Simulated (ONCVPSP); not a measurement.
# Sn: generating and testing an ONCV potential

Task: generate the file, and judge it by its errors in other configurations, its logarithmic derivatives, its ghosts and its cutoff.

Program: ONCVPSP 4.0.1.1 (patched build). Reference atom: PBEsol, scalar-relativistic, spherical and spin-unpolarised. All values are calculated.

## (1) The atom and the settings

The settings as typed:

```
element                 : tin (Sn, Z = 50)
type                    : optimised norm-conserving Vanderbilt (ONCV)
frozen core             : [Ar] 3d10 4s2
valence charge          : 20
reference configuration : 4p6 4d10 5s2 5p1.75 (charge +0.25)
partial waves           : 5s: rc 1.80 bohr, ncon 5, nbas 10, qcut 3.1 1/bohr, 2 projectors, debl 2.2 Ha; 4p+5p: rc 1.35 bohr, ncon 3, nbas 6, qcut 8 1/bohr, 2 projectors; 4d: rc 1.55 bohr, ncon 4, nbas 8, qcut 8.6 1/bohr, 2 projectors, debl 1.5 Ha; f scattering state at 0.24 Ha: rc 1.50 bohr, ncon 4, nbas 7, qcut 7.6 1/bohr, 2 projectors, debl 3.5 Ha
local potential         : polynomial inside 0.95 bohr (lpopt 5, dvloc0 0 Ha)
core correction         : Teter function fitted to the true core (icmod 2), fcfact 0.3
```

The nodes and maxima of the atom's own shells, from an earlier all-electron run, set the scale for the radii.

All-electron outer shells of the reference configuration (PBEsol, scalar-relativistic, ld1.x):

| shell | level (eV) | outermost node (bohr) | outermost maximum (bohr) |
| --- | --- | --- | --- |
| 3d | -475.23 | – | 0.25 |
| 4s | -135.58 | 0.40 | 0.74 |
| 4p | -91.40 | 0.41 | 0.79 |
| 4d | -27.62 | 0.39 | 0.88 |
| 5s | -12.30 | 0.98 | 2.01 |
| 5p | -5.24 | 1.09 | 2.52 |

## (2) The generation run

Input file Sn.dat:

```
# ATOM AND REFERENCE CONFIGURATION
# atsym  z   nc   nv     iexc    psfile
  Sn 50.00    7    4  -116133      upf
#
#   n    l    f
    1    0    2.00
    2    0    2.00
    2    1    6.00
    3    0    2.00
    3    1    6.00
    3    2   10.00
    4    0    2.00
    4    1    6.00
    4    2   10.00
    5    0    2.00
    5    1    1.75
#
# PSEUDOPOTENTIAL AND OPTIMIZATION
# lmax
    3
#
#   l,   rc,      ep,       ncon, nbas, qcut
    0    1.80    0.00    5   10    3.10
    1    1.35    0.00    3    6    8.00
    2    1.55    0.00    4    8    8.60
    3    1.50    0.24    4    7    7.60
#
# LOCAL POTENTIAL
# lloc, lpopt,  rc(5),   dvloc0
    4    5    0.95    0.00
#
# VANDERBILT-KLEINMAN-BYLANDER PROJECTORs
# l, nproj, debl
    0    2    2.20
    1    2    2.00
    2    2    1.50
    3    2    3.50
#
# MODEL CORE CHARGE
# icmod, fcfact, rcfact
    2    0.30    1.00
#
# LOG DERIVATIVE ANALYSIS
# epsh1, epsh2, depsh
   -5.00    5.00    0.04
#
# OUTPUT GRID
# rlmax, drl
    6.00    0.01
#
# TEST CONFIGURATIONS
# ncnf
    4
# nvcnf
#   n    l    f
    4
    4    1    6.00
    4    2   10.00
    5    0    2.00
    5    1    2.00
#
    4
    4    1    6.00
    4    2   10.00
    5    0    2.00
    5    1    1.00
#
    4
    4    1    6.00
    4    2   10.00
    5    0    2.00
    5    1    0.00
#
    4
    4    1    6.00
    4    2   10.00
    5    0    2.00
    5    1    1.50
#
```

Started as:

```
$ oncvpsp.x < Sn.dat > Sn.out
```

The output, Sn.out (without the consistency checks and plot data):

```text
ONCVPSP  (Optimized Norm-Conservinng Vanderbilt PSeudopotential)
scalar-relativistic version 4.0.1.1, modified

#   n    l    f        energy (Ha)
    1    0    2.00    -1.0657613E+03
    2    0    2.00    -1.6095820E+02
    2    1    6.00    -1.4452377E+02
    3    0    2.00    -3.1105832E+01
    3    1    6.00    -2.5736228E+01
    3    2   10.00    -1.7464225E+01
    4    0    2.00    -4.9825006E+00
    4    1    6.00    -3.3589065E+00
    4    2   10.00    -1.0152209E+00
    5    0    2.00    -4.5187323E-01
    5    1    1.75    -1.9253760E-01

Reference configufation results
  iterations    25
  all-electron total energy (Ha)   -6.17441170D+03

Begin loop to  construct optimized pseudo wave functions
and semi-local pseudopoentials for all angular momenta

   Wellstate for l =  0  n =  7
     eigenvalue =   1.7481
     asymptotic potential =   2.2481
     half-point radius =  4.2032

Calculating optimized projector #   1

 for l=   0

    Fraction of norm inside rc  0.253758
    Optimizing pswf for qcut=   3.09 a_B^-1,  ecut=   4.78 Ha
    Residual kinetic energy error=  4.26D-03 Ha

    Energy error per electron        Cutoff
         Ha          eV             Ha
         0.01000     0.27211        3.94
         0.00100     0.02721       11.52
         0.00010     0.00272       78.96
         0.00001     0.00027       94.32

Calculating optimized projector #   2

 for l=   0

    Fraction of norm inside rc  0.101182
    Optimizing pswf for qcut=   3.09 a_B^-1,  ecut=   4.78 Ha
    Residual kinetic energy error=  4.39D-02 Ha

    Energy error per electron        Cutoff
         Ha          eV             Ha
         0.01000     0.27211       14.56
         0.00100     0.02721      100.46
         0.00010     0.00272      117.66
         0.00001     0.00027      127.61

Calculating optimized projector #   1

 for l=   1

    Fraction of norm inside rc  0.918417
    Optimizing pswf for qcut=   7.99 a_B^-1,  ecut=  31.94 Ha
    Residual kinetic energy error=  4.61D-06 Ha

    Energy error per electron        Cutoff
         Ha          eV             Ha
         0.01000     0.27211       19.01
         0.00100     0.02721       23.56
         0.00010     0.00272       27.21
         0.00001     0.00027       30.72

Calculating optimized projector #   2

 for l=   1

    Fraction of norm inside rc  0.033845
    Optimizing pswf for qcut=   7.99 a_B^-1,  ecut=  31.94 Ha
    Residual kinetic energy error=  5.95D-06 Ha

    Energy error per electron        Cutoff
         Ha          eV             Ha
         0.01000     0.27211       14.22
         0.00100     0.02721       19.28
         0.00010     0.00272       23.38
         0.00001     0.00027       27.50

   Wellstate for l =  2  n =  5
     eigenvalue =   0.4848
     asymptotic potential =   0.9848
     half-point radius =  3.5817

Calculating optimized projector #   1

 for l=   2

    Fraction of norm inside rc  0.849183
    Optimizing pswf for qcut=   8.61 a_B^-1,  ecut=  37.08 Ha
    Residual kinetic energy error=  8.40D-05 Ha

    Energy error per electron        Cutoff
         Ha          eV             Ha
         0.01000     0.27211       26.96
         0.00100     0.02721       32.26
         0.00010     0.00272       37.16
         0.00001     0.00027       92.85

Calculating optimized projector #   2

 for l=   2

    Fraction of norm inside rc  0.074531
    Optimizing pswf for qcut=   8.61 a_B^-1,  ecut=  37.08 Ha
    Residual kinetic energy error=  4.09D-05 Ha

    Energy error per electron        Cutoff
         Ha          eV             Ha
         0.01000     0.27211       23.62
         0.00100     0.02721       30.13
         0.00010     0.00272       35.25
         0.00001     0.00027       49.18

   Wellstate for l =  3  n =  4
     eigenvalue =   0.2400
     asymptotic potential =   0.7400
     half-point radius =  9.7093

   Wellstate for l =  3  n =  6
     eigenvalue =   3.7400
     asymptotic potential =   4.2400
     half-point radius =  3.0979

Calculating optimized projector #   1

 for l=   3

    Fraction of norm inside rc  0.002922
    Optimizing pswf for qcut=   7.59 a_B^-1,  ecut=  28.84 Ha
    Residual kinetic energy error=  3.44D-05 Ha

    Energy error per electron        Cutoff
         Ha          eV             Ha
         0.01000     0.27211        3.20
         0.00100     0.02721       15.85
         0.00010     0.00272       25.09
         0.00001     0.00027       49.36

Calculating optimized projector #   2

 for l=   3

    Fraction of norm inside rc  0.140889
    Optimizing pswf for qcut=   7.59 a_B^-1,  ecut=  28.84 Ha
    Residual kinetic energy error=  8.54D-02 Ha

    Energy error per electron        Cutoff
         Ha          eV             Ha
         0.01000     0.27211       53.55
         0.00100     0.02721      103.88
         0.00010     0.00272      118.61
         0.00001     0.00027      141.30

Construct Vanderbilt / Kleinmman-Bylander projectors

B matrix Hermiticity error, ll=   0
   1   2   -1.3920E-04

  Orthonormal projector coefficients  2.1112E+01  3.5209E+00

B matrix Hermiticity error, ll=   1
   1   2    3.9292E-04

  Orthonormal projector coefficients  1.0709E+01  1.5819E+00

B matrix Hermiticity error, ll=   2
   1   2    1.9802E-04

  Orthonormal projector coefficients  6.4694E+00 -2.2795E+00

B matrix Hermiticity error, ll=   3
   1   2   -1.9406E-05

  Orthonormal projector coefficients -1.0030E+01 -5.7049E+00

Model core correction analysis
  based on d2Exc/dn_idn_j

d2excae - all-electron derivatives

   -2.965358D-02   -2.349600D-02   -2.986736D-03   -1.393037D-03
   -2.349609D-02   -2.213328D-02   -6.756605D-03   -3.143571D-03
   -2.986651D-03   -6.756073D-03   -2.644167D-02   -2.185985D-02
   -1.393031D-03   -3.143356D-03   -2.185766D-02   -2.541465D-02

d2excps - pseudofunction derivatives with no core correction

   -3.799177D-02   -2.758168D-02   -2.834045D-03   -1.918896D-03
   -2.758190D-02   -2.574950D-02   -7.226404D-03   -3.303838D-03
   -2.833962D-03   -7.225881D-03   -2.651365D-02   -2.180465D-02
   -1.918937D-03   -3.303626D-03   -2.180249D-02   -2.545033D-02

rms 2nd derivative error    2.705253E-03

amplitude prefactor, scale prefactor
    2.4628    1.5979

d2excps - pseudofunction derivatives with core correction

   -3.020980D-02   -2.409208D-02   -2.753759D-03   -1.458654D-03
   -2.409210D-02   -2.383288D-02   -7.190277D-03   -3.119733D-03
   -2.753670D-03   -7.189755D-03   -2.651432D-02   -2.179977D-02
   -1.458646D-03   -3.119516D-03   -2.179760D-02   -2.542154D-02

rms 2nd derivative error    5.253313E-04

Pseudoatom total energy -167.924931

Diagnostic tests using Vanderbilt-Kleinman-Bylander pseudopotentials
  1 or more projectors used as specified by nproj input data

   l    rcore       rmatch      e in        delta e   norm test  slope test

   0   1.8018349   1.8565425  -0.4518732  -0.0000007   1.0000380   1.0000197
   0   1.8018349   1.8565425   1.7481268   0.0000054   1.0002972   1.0002972

   1   1.3521097   1.3931627  -3.3589065   0.0000068   1.0002378   1.0002465
   1   1.3521097   1.3931627  -0.1925376   0.0000115   1.0000974   1.0000693

   2   1.5515489   1.5986573  -1.0152209  -0.0000115   1.0001637   1.0001766
   2   1.5515489   1.5986573   0.4847791  -0.0000012   1.0003224   1.0003224

   3   1.5058287   1.5515489   0.2400000   0.0000270   1.0000597   1.0000597
   3   1.5058287   1.5515489   3.7400000   0.0000282   1.0003481   1.0003481

 Testing for bound ghosts
   n   l    E NL Schr. Eq   E Basis Diag.   E Cutoff

       0                       -6.143643    137.08  WARNING - GHOST(-)
   1   0       -0.451874       -0.444900    137.08

   2   1       -3.358900       -3.358904     85.46
   3   1       -0.192526       -0.038678     85.46

   3   2       -1.015232       -1.015102    143.51

 Testing for highly-localized positive-energy ghosts
       l    <radius>/rc     E Basis Diag.   E Cutoff

       0        0.658564        4.025100    137.08  WARNING - GHOST(+)

Test configuration 0

   n   l     f        eae           eps        diff
   1   0  2.0000-1065.76130620
   2   0  2.0000 -160.95820010
   2   1  6.0000 -144.52376912
   3   0  2.0000  -31.10583153
   3   1  6.0000  -25.73622825
   3   2 10.0000  -17.46422458
   4   0  2.0000   -4.98250062
   4   1  6.0000   -3.35890647   -3.35889962    6.85D-06
   4   2 10.0000   -1.01522092   -1.01523242   -1.15D-05
   5   0  2.0000   -0.45187323   -0.45187397   -7.37D-07
   5   1  1.7500   -0.19253760   -0.19252607    1.15D-05

    Total energies and differences
      AE_ref= -6.17441170D+03  AE_tst= -6.17441170D+03  dif=  0.00D+00
      PS_ref= -1.67924931D+02  PS_tst= -1.67924931D+02  dif= -2.84D-14
      PSP excitation error=  2.84D-14

Test configuration 1

   n   l     f        eae           eps        diff
   1   0  2.0000-1065.69347824
   2   0  2.0000 -160.89059943
   2   1  6.0000 -144.45613940
   3   0  2.0000  -31.03828804
   3   1  6.0000  -25.66868241
   3   2 10.0000  -17.39668670
   4   0  2.0000   -4.91501716
   4   1  6.0000   -3.29141499   -3.29120343    2.12D-04
   4   2 10.0000   -0.94784630   -0.94777868    6.76D-05
   5   0  2.0000   -0.38937506   -0.38939304   -1.80D-05
   5   1  2.0000   -0.13629713   -0.13628437    1.28D-05

    Total energies and differences
      AE_ref= -6.17441170D+03  AE_tst= -6.17445273D+03  dif= -4.10D-02
      PS_ref= -1.67924931D+02  PS_tst= -1.67965965D+02  dif= -4.10D-02
      PSP excitation error=  6.12D-06

Test configuration 2

   n   l     f        eae           eps        diff
   1   0  2.0000-1065.99041963
   2   0  2.0000 -161.18606604
   2   1  6.0000 -144.75178297
   3   0  2.0000  -31.33337835
   3   1  6.0000  -25.96378595
   3   2 10.0000  -17.69174331
   4   0  2.0000   -5.20958599
   4   1  6.0000   -3.58598489   -3.58679551   -8.11D-04
   4   2 10.0000   -1.24153490   -1.24185523   -3.20D-04
   5   0  2.0000   -0.65725532   -0.65719002    6.53D-05
   5   1  1.0000   -0.37793877   -0.37794489   -6.12D-06

    Total energies and differences
      AE_ref= -6.17441170D+03  AE_tst= -6.17419923D+03  dif=  2.12D-01
      PS_ref= -1.67924931D+02  PS_tst= -1.67712406D+02  dif=  2.13D-01
      PSP excitation error= -4.71D-05

Test configuration 3

   n   l     f        eae           eps        diff
   1   0  2.0000-1066.34438910
   2   0  2.0000 -161.53686060
   2   1  6.0000 -145.10293374
   3   0  2.0000  -31.68334140
   3   1  6.0000  -26.31377313
   3   2 10.0000  -18.04164109
   4   0  2.0000   -5.55811708
   4   1  6.0000   -3.93439093   -3.93672656   -2.34D-03
   4   2 10.0000   -1.58772769   -1.58860911   -8.81D-04
   5   0  2.0000   -0.96138521   -0.96118609    1.99D-04

    Total energies and differences
      AE_ref= -6.17441170D+03  AE_tst= -6.17368576D+03  dif=  7.26D-01
      PS_ref= -1.67924931D+02  PS_tst= -1.67198780D+02  dif=  7.26D-01
      PSP excitation error= -2.05D-04

Test configuration 4

   n   l     f        eae           eps        diff
   1   0  2.0000-1065.83368544
   2   0  2.0000 -161.03026155
   2   1  6.0000 -144.59586942
   3   0  2.0000  -31.17781250
   3   1  6.0000  -25.80821220
   3   2 10.0000  -17.53619808
   4   0  2.0000   -5.05437823
   4   1  6.0000   -3.43078775   -3.43102062   -2.33D-04
   4   2 10.0000   -1.08692056   -1.08702361   -1.03D-04
   5   0  2.0000   -0.51762857   -0.51760975    1.88D-05
   5   1  1.5000   -0.25179985   -0.25179174    8.11D-06

    Total energies and differences
      AE_ref= -6.17441170D+03  AE_tst= -6.17435623D+03  dif=  5.55D-02
      PS_ref= -1.67924931D+02  PS_tst= -1.67869450D+02  dif=  5.55D-02
      PSP excitation error= -1.02D-05
```

Run time: 7.1 s. Hardware: 1 thread of Neoverse-N1, shared host.

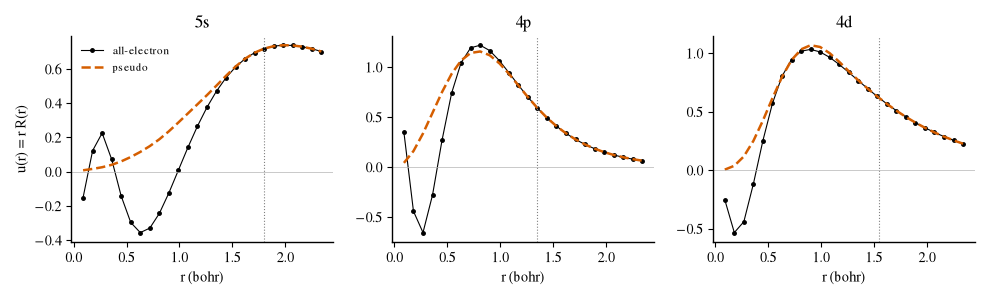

All-electron and pseudo partial waves (5s, 4p, 4d), with the matching radii dotted. The curves join 26 sampled radii, too few to resolve the innermost nodes.

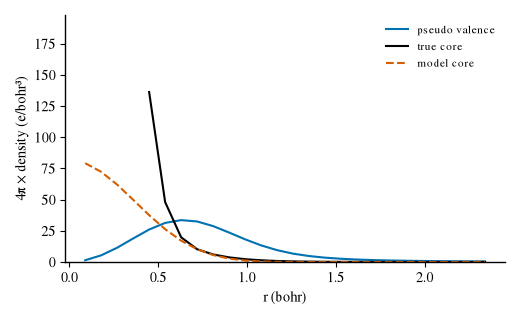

Valence density, true core and model core. The true core is left out near the nucleus, where the program caps it.

## (3) The configuration tests of the same run

The tests as a table, with energies relative to 4p6 4d10 5s2 5p1.75.

| valence configuration | charge | ΔE all-electron (eV) | error AE − PS (meV) |
| --- | --- | --- | --- |
| 4p6 4d10 5s2 5p2 | 0 | -1.116 | +0.2 |
| 4p6 4d10 5s2 5p1 | +1 | 5.782 | -1.3 |
| 4p6 4d10 5s2 5p0 | +2 | 19.754 | -5.6 |
| 4p6 4d10 5s2 5p1.5 | +0.5 | 1.509 | -0.3 |

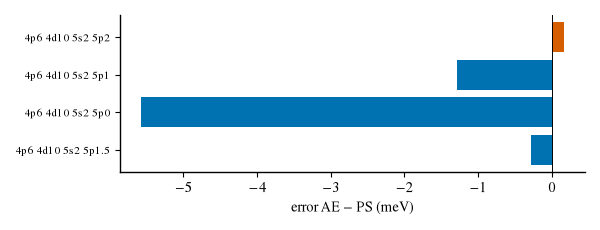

Error of the potential in each test configuration.

## (4) Does it scatter like the atom?

Taken from the files of the generation run. The phase is arctan(r·R′/R) of the radial function R, unwrapped, with energies in Ha. A pole is an energy at which the radial function vanishes at the test radius. The pseudo phase is shifted by a multiple of π to meet the all-electron one at the reference energy. Levels narrower than the energy grid can be missing from the poles. The last column is the largest difference on the grid between −0.5 and +0.5 Ha.

| channel | radius (bohr) | reference (Ha) | poles AE | poles PS | window around the reference with phases within 0.05 rad (Ha) | largest difference near zero (rad) |
| --- | --- | --- | --- | --- | --- | --- |
| s | 1.82 | -0.45 | -4.93, 2.80 | 2.76, 4.42 | -4.5 to 3.6 | 0.001 |
| p | 1.37 | -0.19 | -2.51 | -2.51 | the whole range | 0.000 |
| d | 1.57 | -1.02 | -0.28 | -0.28 | the whole range | 0.000 |
| f | 1.52 | 0.24 | 2.87 | 2.87 | the whole range | 0.000 |

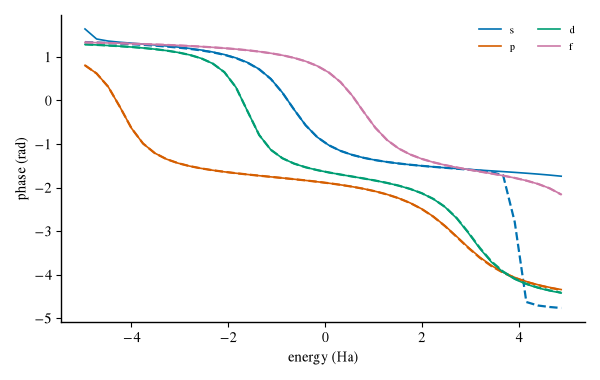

Phases by channel: all-electron solid, pseudo dashed.

## (5) Convergence and ghost test

From the same output: the cutoffs (Ha) at which the residual kinetic energy of the hardest occupied pseudo-wave falls to 1 and 0.1 mHa per electron are 32 Ha and 79 Ha.

The program's own ghost test: GHOST(-) flagged for s at -167.2 eV; GHOST(+) flagged for s at 109.5 eV.

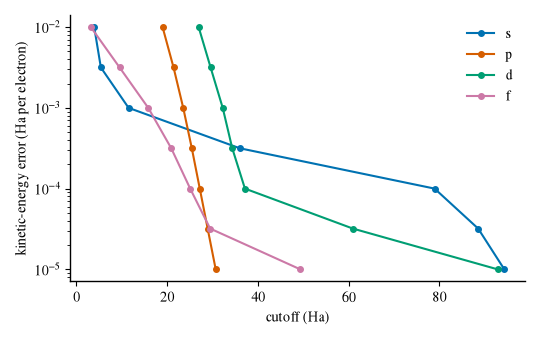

Convergence profile of the first projector's wave in each channel.

## (6) What came out

| quantity | value |
| --- | --- |
| cutoffs for 1 and 0.1 mHa per electron, occupied waves | 32 Ha and 79 Ha |
| bound ghosts | s at -167.18 eV |
| GHOST(+) flags | s at 110 eV |
| largest test error (AE − PS) | -5.6 meV, for 4p6 4d10 5s2 5p0 |
| largest phase difference near zero energy, channels read | 0.001 rad |
| rms error of d²Exc/dn², without and with the model core | 2.71 and 0.53 mHa |

A bound ghost (s) makes it unfit for use: electrons can fall into a state that the atom doesn't have. The worst unpolarised test, 4p6 4d10 5s2 5p0, is off by 5.6 meV on 19.8 eV; by total energies transferability rates as good. Atomic tests can pass in spite of a ghost, since they solve only for the levels asked. It counts as of middling hardness, with 32 Ha needed at the looser tolerance. At the looser tolerance the 4d wave is the slowest; 4p needs 24 Ha. Near zero energy the phases of the channels with partial waves agree within 0.001 rad. The program also flags highly localised states, GHOST(+) (s). All of this concerns the isolated atom, not yet a solid.
